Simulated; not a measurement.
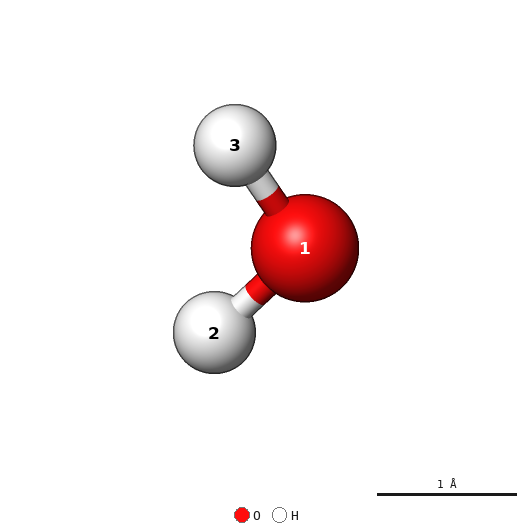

The computed structure is the end point of a PBE0-D4/def2-TZVP optimisation.

Estimate the angles H2–O1–H3.

```tsv
angle	degrees
H2–O1–H3	105.1
```

The PBE0-D4/def2-TZVP relaxation behind this (3 atoms in its input) took 0.5 s of wall time on 4 threads of Arm Neoverse V2. The host was shared, so the time is rough. The program was a development build.
